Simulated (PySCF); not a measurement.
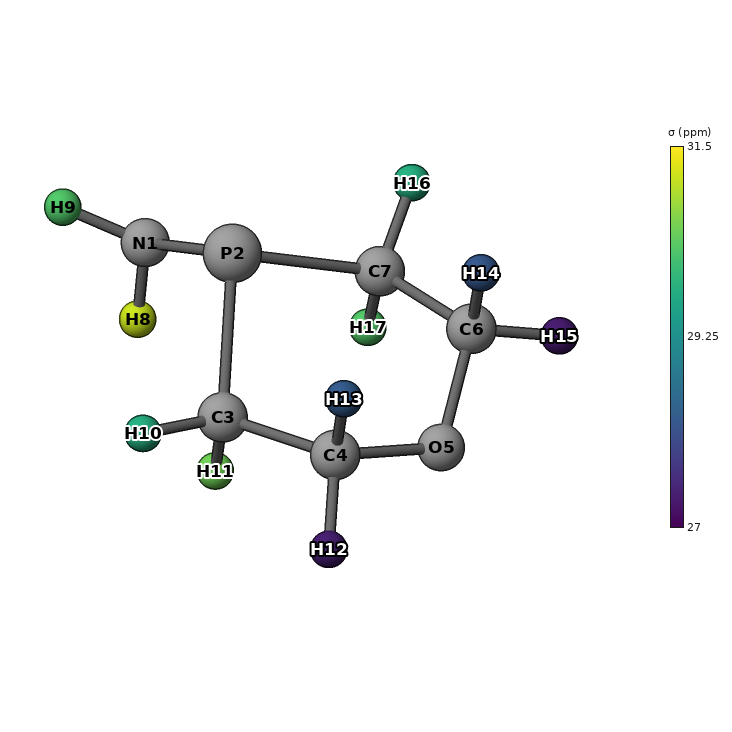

Atoms are coloured by their isotropic NMR shieldings (H only, the others grey). Computed geometry: GFN2-xTB optimisation. No frequency run is at hand to confirm it as a minimum. Properties computed with GIAO PBE0/pcSseg-1 NMR shielding, non-relativistic, gas phase (PySCF 2.14.0).

### Which H atom is the most shielded (lowest chemical shift)?

H8 (31.12 ppm).

### Which H atom is the least shielded (highest chemical shift)?

H15 (27.36 ppm).

### How wide is the range of H shifts?

3.76 ppm.

Give the isotropic NMR shieldings of the H atoms atom by atom.

| atom | σ (ppm) |
| --- | --- |
| H8 | 31.12 |
| H9 | 30.28 |
| H10 | 29.81 |
| H11 | 30.53 |
| H12 | 27.42 |
| H13 | 28.32 |
| H14 | 28.23 |
| H15 | 27.36 |
| H16 | 29.81 |
| H17 | 30.29 |

The geometry is semi-empirical. Around P such bond lengths and angles can be off by a tenth of an ångström or more and by several degrees, and values that hang on the shape move with them.

Cost: the PBE0/pcSseg-1 NMR shielding run behind this (17 atoms in its input) took 68 s (wall time) on one thread (processor not recorded).
